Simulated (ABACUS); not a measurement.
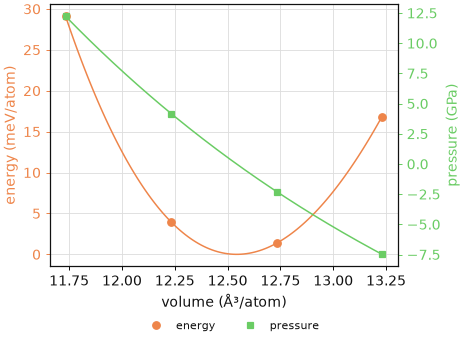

Plotted: energy and pressure against volume for NaLaMnMoO₆, space group P2_1 (No. 4) (cell built by us, not taken from a database).

Cell as given: a = 5.557 Å, b = 5.598 Å, c = 8.025 Å, α = 90.00°, β = 90.44°, γ = 90.00°; 20 atoms.

Method: DFT in plane waves or numerical atomic orbitals with pseudopotentials, collinear spins; energies at scaled volumes of the given cell, shape and fractions fixed, counted from the fit's minimum, third-order Birch-Murnaghan fit (ABACUS 3.10.1). Level: OLYP, collinear spin.

- k mesh: 3×3×3
- occupations: Fermi–Dirac
- smearing width: 0.05 eV
- potentials: SPMS ONCV 1.0 PBE
- wave cutoff: 1510 eV
- density cutoff: 6041 eV
- program settings: basis pw

Give the fitted equation-of-state parameters.

Answer. A third-order Birch–Murnaghan fit gives V0 = 12.54 Å³/atom, B0 = 158 GPa and B′ = 4.5.

Read off the course of the pressure.

Answer. It falls from 12.23 GPa at volume 11.73 Å³/atom to −7.48 GPa at 13.23 Å³/atom, and changes sign near 12.56 Å³/atom.

Limits of the calculation: shape and atomic fractions are frozen while scaling, which makes layered, chain and framework solids too stiff.

Timing: 5 timed runs behind this (OLYP equation of state; inputs of 20 atoms) needed 15 to 63 min of wall time each (median 16 min), on 8 MPI ranks of AMD EPYC 7R43 (Zen 3). Launch command: `OMP_NUM_THREADS=1 mpirun -np 8 abacus > log`. The hosts were shared with other jobs.
